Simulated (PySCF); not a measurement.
# C₃H₆ClGa: NMR shifts at several levels of theory, part 2 of 2

PySCF 2.14.0. Atoms count from 0. The steps go on from the part before.

## Step 9: Nuclear shieldings: KT2/pcSseg-2

Job settings and geometry (Å):

```
{"job": {"kind": "nmr", "xc": "KT2", "basis": "pcSseg-2", "pop": false}, "charge": 0, "multiplicity": 1}
C     -0.615232     1.465011     0.163864
C     -0.140633     0.216172     0.025990
C     -0.941530    -1.004931     0.361443
Ga     1.690937     0.064462    -0.617287
Cl     2.483587    -1.947703    -0.657520
H     -1.630184     1.659998     0.537167
H     -0.019581     2.350003    -0.086856
H     -1.062923    -1.654309    -0.520872
H     -1.943375    -0.747693     0.741032
H     -0.429909    -1.621023     1.118408
H      2.650627     1.200441    -1.087440
```

Method: GIAO KT2/pcSseg-2 NMR shielding, non-relativistic, gas phase.

Standard output:

```text
coarse grid: 44104 points
cycle   1  E = -2516.6597707113  dE = -2.880e-01  |g| = 8.949e-01  |ddm| = 2.487e+00
cycle   2  E = -2516.3442199489  dE =  3.156e-01  |g| = 1.585e+00  |ddm| = 1.430e+00
cycle   3  E = -2516.7700404296  dE = -4.258e-01  |g| = 1.677e-01  |ddm| = 1.073e+00
cycle   4  E = -2516.7754524387  dE = -5.412e-03  |g| = 8.142e-02  |ddm| = 2.400e-01
cycle   5  E = -2516.7767976703  dE = -1.345e-03  |g| = 3.967e-02  |ddm| = 8.838e-02
cycle   6  E = -2516.7772164509  dE = -4.188e-04  |g| = 1.082e-02  |ddm| = 3.288e-02
cycle   7  E = -2516.7772469888  dE = -3.054e-05  |g| = 2.564e-03  |ddm| = 8.980e-03
cycle   8  E = -2516.7772485606  dE = -1.572e-06  |g| = 8.683e-04  |ddm| = 2.835e-03
final grid: 90896 points
cycle   9  E = -2516.7772280795  dE =  3.563e-07  |g| = 1.553e-03  |ddm| = 4.002e-03
cycle  10  E = -2516.7772263047  dE =  1.775e-06  |g| = 2.943e-03  |ddm| = 4.395e-03
cycle  11  E = -2516.7772287881  dE = -2.483e-06  |g| = 1.901e-04  |ddm| = 2.795e-03
cycle  12  E = -2516.7772287934  dE = -5.346e-09  |g| = 2.481e-05  |ddm| = 1.547e-04
cycle  13  E = -2516.7772287935  dE = -9.186e-11  |g| = 1.242e-05  |ddm| = 2.652e-05
converged SCF energy = -2516.7772287935

GIAO shielding tensors (ppm)
atom      isotropic    diamagn.    paramagn.     s11        s22        s33       span
  0 C       48.028     253.316    -205.288    -56.369     63.009    137.445    193.814
  1 C       19.880     250.925    -231.046    -73.542    -21.286    154.466    228.008
  2 C      153.945     239.438     -85.493    140.025    140.850    180.958     40.933
  3 Ga    1262.147    2645.104   -1382.957   1181.261   1248.649   1356.530    175.269
  4 Cl     807.165    1150.474    -343.308    519.885    881.222   1020.389    500.504
  5 H       24.828      30.345      -5.517     22.291     24.455     27.738      5.447
  6 H       25.466      30.848      -5.382     22.291     23.423     30.684      8.394
  7 H       28.889      29.028      -0.139     24.895     28.479     33.292      8.397
  8 H       29.292      29.226       0.066     26.032     27.812     34.032      8.000
  9 H       28.764      29.136      -0.371     24.492     28.944     32.857      8.365
 10 H       24.914      27.810      -2.897     19.203     19.615     35.923     16.720
```

Wall time 49 s (1 thread of Arm Neoverse V2, shared host); peak memory 1.2 GiB.

This run: δ C1 162.4, C0 134.3, C2 28.3, Ga3 458, H5 6.35, H10 6.26 ppm.

## Step 10: Shielding tensors: KT3/pcSseg-2

Same as in step 9 but for these lines:

```diff
@@ -1,2 +1,2 @@
-{"job": {"kind": "nmr", "xc": "KT2", "basis": "pcSseg-2", "pop": false}, "charge": 0, "multiplicity": 1}
+{"job": {"kind": "nmr", "xc": "KT3", "basis": "pcSseg-2", "pop": false}, "charge": 0, "multiplicity": 1}
 C     -0.615232     1.465011     0.163864
```

Level: GIAO KT3/pcSseg-2 NMR shielding, non-relativistic, gas phase.

Standard output:

```text
coarse grid: 44104 points
cycle   1  E = -2515.6537293967  dE = -3.093e-01  |g| = 8.549e-01  |ddm| = 2.472e+00
cycle   2  E = -2515.3667380410  dE =  2.870e-01  |g| = 1.474e+00  |ddm| = 1.469e+00
cycle   3  E = -2515.7667875559  dE = -4.000e-01  |g| = 1.635e-01  |ddm| = 1.060e+00
cycle   4  E = -2515.7714007183  dE = -4.613e-03  |g| = 7.488e-02  |ddm| = 2.154e-01
cycle   5  E = -2515.7724748868  dE = -1.074e-03  |g| = 2.916e-02  |ddm| = 7.333e-02
cycle   6  E = -2515.7726813920  dE = -2.065e-04  |g| = 1.187e-02  |ddm| = 2.677e-02
cycle   7  E = -2515.7727191979  dE = -3.781e-05  |g| = 2.656e-03  |ddm| = 9.443e-03
cycle   8  E = -2515.7727209471  dE = -1.749e-06  |g| = 7.345e-04  |ddm| = 2.807e-03
final grid: 90896 points
cycle   9  E = -2515.7727440971  dE =  9.782e-08  |g| = 1.204e-03  |ddm| = 4.370e-03
cycle  10  E = -2515.7727432003  dE =  8.967e-07  |g| = 2.170e-03  |ddm| = 3.392e-03
cycle  11  E = -2515.7727445081  dE = -1.308e-06  |g| = 2.624e-04  |ddm| = 2.121e-03
cycle  12  E = -2515.7727445193  dE = -1.116e-08  |g| = 7.507e-05  |ddm| = 1.906e-04
cycle  13  E = -2515.7727445209  dE = -1.608e-09  |g| = 1.285e-05  |ddm| = 6.077e-05
cycle  14  E = -2515.7727445209  dE = -3.138e-11  |g| = 3.829e-06  |ddm| = 1.284e-05
converged SCF energy = -2515.7727445209

GIAO shielding tensors (ppm)
atom      isotropic    diamagn.    paramagn.     s11        s22        s33       span
  0 C       49.073     254.391    -205.319    -56.510     65.691    138.036    194.546
  1 C       22.664     249.248    -226.583    -72.029    -16.431    156.452    228.481
  2 C      153.165     241.092     -87.927    139.915    140.617    178.962     39.047
  3 Ga    1311.209    2645.104   -1333.896   1245.368   1268.532   1419.725    174.357
  4 Cl     841.340    1150.869    -309.529    583.146    919.821   1021.052    437.906
  5 H       25.063      30.493      -5.430     22.415     24.666     28.108      5.693
  6 H       25.646      31.141      -5.495     22.459     23.674     30.804      8.345
  7 H       29.101      29.280      -0.179     25.129     28.721     33.451      8.322
  8 H       29.440      29.332       0.108     26.191     28.003     34.126      7.935
  9 H       28.978      29.367      -0.389     24.732     29.179     33.023      8.291
 10 H       25.481      28.442      -2.961     19.684     20.239     36.520     16.836
```

Run time: 51 s. Hardware: 1 thread of Arm Neoverse V2, shared host; peak memory 1.2 GiB.

Key values: δ C1 158.6, C0 132.2, C2 28.1, Ga3 408, H5 6.29, H10 5.87 ppm.

## Step 11: Shielding tensors: B97-D/pcSseg-2

Same as in step 10 but for these lines:

```diff
@@ -1,2 +1,2 @@
-{"job": {"kind": "nmr", "xc": "KT3", "basis": "pcSseg-2", "pop": false}, "charge": 0, "multiplicity": 1}
+{"job": {"kind": "nmr", "xc": "B97-D", "basis": "pcSseg-2", "pop": false}, "charge": 0, "multiplicity": 1}
 C     -0.615232     1.465011     0.163864
```

Level: GIAO B97-D/pcSseg-2 NMR shielding, non-relativistic, gas phase.

Standard output:

```text
coarse grid: 44104 points
cycle   1  E = -2503.8700472100  dE = -3.080e-01  |g| = 1.122e+00  |ddm| = 2.403e+00
cycle   2  E = -2503.4711316560  dE =  3.989e-01  |g| = 1.957e+00  |ddm| = 1.537e+00
cycle   3  E = -2504.0054859624  dE = -5.344e-01  |g| = 1.878e-01  |ddm| = 1.182e+00
cycle   4  E = -2504.0118825317  dE = -6.397e-03  |g| = 1.003e-01  |ddm| = 2.849e-01
cycle   5  E = -2504.0142187632  dE = -2.336e-03  |g| = 4.711e-02  |ddm| = 1.077e-01
cycle   6  E = -2504.0147932867  dE = -5.745e-04  |g| = 1.251e-02  |ddm| = 3.638e-02
cycle   7  E = -2504.0148293931  dE = -3.611e-05  |g| = 3.474e-03  |ddm| = 9.878e-03
cycle   8  E = -2504.0148323379  dE = -2.945e-06  |g| = 1.009e-03  |ddm| = 3.455e-03
final grid: 90896 points
cycle   9  E = -2504.0148493844  dE =  4.757e-07  |g| = 1.884e-03  |ddm| = 4.969e-03
cycle  10  E = -2504.0148468713  dE =  2.513e-06  |g| = 3.527e-03  |ddm| = 4.990e-03
cycle  11  E = -2504.0148504120  dE = -3.541e-06  |g| = 2.027e-04  |ddm| = 3.166e-03
cycle  12  E = -2504.0148504189  dE = -6.906e-09  |g| = 4.021e-05  |ddm| = 2.005e-04
cycle  13  E = -2504.0148504192  dE = -2.638e-10  |g| = 2.627e-05  |ddm| = 4.403e-05
converged SCF energy = -2504.0148504192

GIAO shielding tensors (ppm)
atom      isotropic    diamagn.    paramagn.     s11        s22        s33       span
  0 C       41.929     253.702    -211.773    -66.594     57.036    135.344    201.938
  1 C       12.189     249.846    -237.657    -86.230    -29.047    151.842    238.072
  2 C      150.308     240.904     -90.596    136.868    137.804    176.251     39.383
  3 Ga    1229.742    2642.869   -1413.127   1144.910   1211.350   1332.966    188.056
  4 Cl     806.569    1149.987    -343.418    520.886    890.471   1008.351    487.464
  5 H       25.027      30.670      -5.644     22.350     24.706     28.024      5.673
  6 H       25.592      31.180      -5.588     22.327     23.772     30.676      8.349
  7 H       29.108      29.195      -0.087     25.205     28.815     33.304      8.098
  8 H       29.452      29.344       0.108     26.222     28.101     34.034      7.812
  9 H       28.985      29.272      -0.287     24.812     29.271     32.872      8.061
 10 H       25.158      28.069      -2.911     19.445     19.856     36.172     16.728
```

Run time: 49 s. Hardware: 1 thread of Arm Neoverse V2, shared host; peak memory 1.2 GiB.

Key values: δ C1 166.8, C0 137.1, C2 28.7, Ga3 451, H5 6.37, H10 6.24 ppm.

## Step 12: NMR shieldings: B3LYP/pcSseg-2

Same as in step 11 but for these lines:

```diff
@@ -1,2 +1,2 @@
-{"job": {"kind": "nmr", "xc": "B97-D", "basis": "pcSseg-2", "pop": false}, "charge": 0, "multiplicity": 1}
+{"job": {"kind": "nmr", "xc": "B3LYP", "basis": "pcSseg-2", "pop": false}, "charge": 0, "multiplicity": 1}
 C     -0.615232     1.465011     0.163864
```

With the program's defaults for keys left out, this is: GIAO B3LYP/pcSseg-2 NMR shielding, non-relativistic, gas phase.

Standard output:

```text
coarse grid: 44104 points
cycle   1  E = -2503.0622700001  dE = -2.566e-01  |g| = 1.277e+00  |ddm| = 2.354e+00
cycle   2  E = -2502.8626200831  dE =  1.996e-01  |g| = 1.886e+00  |ddm| = 1.238e+00
cycle   3  E = -2503.1994220392  dE = -3.368e-01  |g| = 1.092e-01  |ddm| = 8.125e-01
cycle   4  E = -2503.2007165689  dE = -1.295e-03  |g| = 4.003e-02  |ddm| = 1.096e-01
cycle   5  E = -2503.2010805875  dE = -3.640e-04  |g| = 1.170e-02  |ddm| = 4.150e-02
cycle   6  E = -2503.2011084481  dE = -2.786e-05  |g| = 5.524e-03  |ddm| = 1.070e-02
cycle   7  E = -2503.2011156640  dE = -7.216e-06  |g| = 1.121e-03  |ddm| = 3.783e-03
final grid: 90896 points
cycle   8  E = -2503.2011087340  dE =  3.236e-07  |g| = 1.694e-03  |ddm| = 3.049e-03
cycle   9  E = -2503.2011069981  dE =  1.736e-06  |g| = 3.112e-03  |ddm| = 3.054e-03
cycle  10  E = -2503.2011094374  dE = -2.439e-06  |g| = 3.304e-04  |ddm| = 2.035e-03
cycle  11  E = -2503.2011094636  dE = -2.626e-08  |g| = 2.963e-05  |ddm| = 2.331e-04
cycle  12  E = -2503.2011094639  dE = -2.301e-10  |g| = 4.066e-06  |ddm| = 2.680e-05
converged SCF energy = -2503.2011094639

GIAO shielding tensors (ppm)
atom      isotropic    diamagn.    paramagn.     s11        s22        s33       span
  0 C       35.694     251.899    -216.205    -83.008     54.501    135.589    218.597
  1 C        5.440     249.276    -243.836   -103.438    -36.529    156.286    259.724
  2 C      150.969     237.318     -86.349    137.390    138.324    177.192     39.802
  3 Ga    1244.467    2639.882   -1395.414   1147.763   1225.918   1359.721    211.958
  4 Cl     827.467    1149.202    -321.736    545.488    906.018   1030.894    485.406
  5 H       24.985      30.745      -5.760     22.156     24.570     28.229      6.073
  6 H       25.565      31.299      -5.735     22.126     23.692     30.876      8.750
  7 H       29.158      29.121       0.037     25.174     28.863     33.437      8.263
  8 H       29.435      29.382       0.052     26.053     28.098     34.153      8.099
  9 H       29.037      29.188      -0.152     24.779     29.326     33.005      8.225
 10 H       25.324      27.926      -2.601     19.471     20.085     36.416     16.945
```

Wall time 44 s (1 thread of Arm Neoverse V2, shared host); peak memory 1.2 GiB.

Key values: δ C1 173.8, C0 143.5, C2 28.2, Ga3 450, H5 6.40, H10 6.06 ppm.

## Step 13: Comparing the runs: NMR shifts

Shifts (ppm) of some atoms, chosen among heavy atoms and hydrogens apart, with basis size and wall time:

| run | C1 | C0 | C2 | H6 | H10 | Ga3 | Cl4 | functions | time |
| --- | --- | --- | --- | --- | --- | --- | --- | --- | --- |
| HF/pcSseg-2 | 164.6 | 144.7 | 25.1 | 5.83 | 5.18 | 332 | -23 | 298 | 36 s |
| LDA/pcSseg-2 | 180.6 | 148.0 | 28.9 | 5.98 | 6.75 | 542 | 189 | 298 | 46 s |
| PBE/pcSseg-2 | 172.2 | 142.3 | 28.9 | 5.90 | 6.33 | 475 | 138 | 298 | 58 s |
| BLYP/pcSseg-2 | 174.8 | 140.7 | 29.1 | 5.79 | 6.35 | 480 | 145 | 298 | 58 s |
| BP86/pcSseg-2 | 172.0 | 142.0 | 29.0 | 5.89 | 6.42 | 478 | 141 | 298 | 53 s |
| OPBE/pcSseg-2 | 161.2 | 138.4 | 28.2 | 5.98 | 5.95 | 406 | 86 | 298 | 58 s |
| KT2/pcSseg-2 | 162.4 | 134.3 | 28.3 | 5.71 | 6.26 | 458 | 135 | 298 | 49 s |
| KT3/pcSseg-2 | 158.6 | 132.2 | 28.1 | 5.71 | 5.87 | 408 | 96 | 298 | 51 s |
| B97-D/pcSseg-2 | 166.8 | 137.1 | 28.7 | 5.80 | 6.24 | 451 | 120 | 298 | 49 s |
| B3LYP/pcSseg-2 | 173.8 | 143.5 | 28.2 | 5.82 | 6.06 | 450 | 100 | 298 | 44 s |

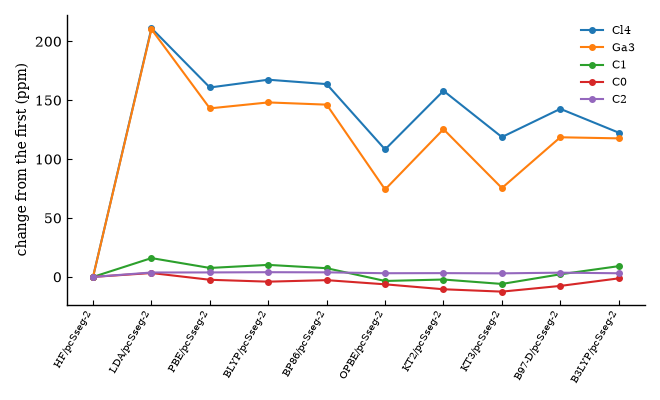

How five of the tabulated atoms move from run to run.

## Step 14: Summary of results

The summary covers parts 1 to 2.

| quantity | value |
| --- | --- |
| point group | C1 |
| rotational constants (main isotopes) | 4.67, 1.66, 1.24 GHz |
| 13C shifts against TMS (HF/pcSseg-2) | 164.6, 144.7, 25.1 ppm |
| 1H shifts against TMS (HF/pcSseg-2, means over atoms taken as alike) | 6.44, 5.83, 5.18, 2.07 ppm |
| 71Ga shifts against GaH4- (HF/pcSseg-2) | 332 ppm |
| 35Cl shifts against HCl (HF/pcSseg-2) | -23 ppm |
| range of the shift of Cl4 | -23 to 189 ppm |

Single values in the summary come from the first sound run of each kind (HF/pcSseg-2), which need not be the best level. The start of the PBE0/def2-SVP relaxation was shaken at random by about 0.01 Å, so part of the energy gained, and of the first lengths quoted, undoes that. Relaxing lowered the energy by 0.283 eV in 14 steps; the close pair that moved most is C1–Ga3, from 2.065 to 1.947 Å. No frequency check was run at this level, so the end point may be a saddle. C1 (fully substituted alkene carbon) lies farthest downfield among carbon, at 164.6 ppm; an sp2 carbon of a C=C bond. At HF/pcSseg-2: The widest tensor belongs to Cl4: span 341 ppm, with a paramagnetic part of -182 ppm. Across the 10 runs the shift of Cl4 moves most, between -23 (HF/pcSseg-2) and 189 ppm (LDA/pcSseg-2). Spin-orbit coupling is left out, which matters for shieldings and couplings at and beside the heavy atoms.
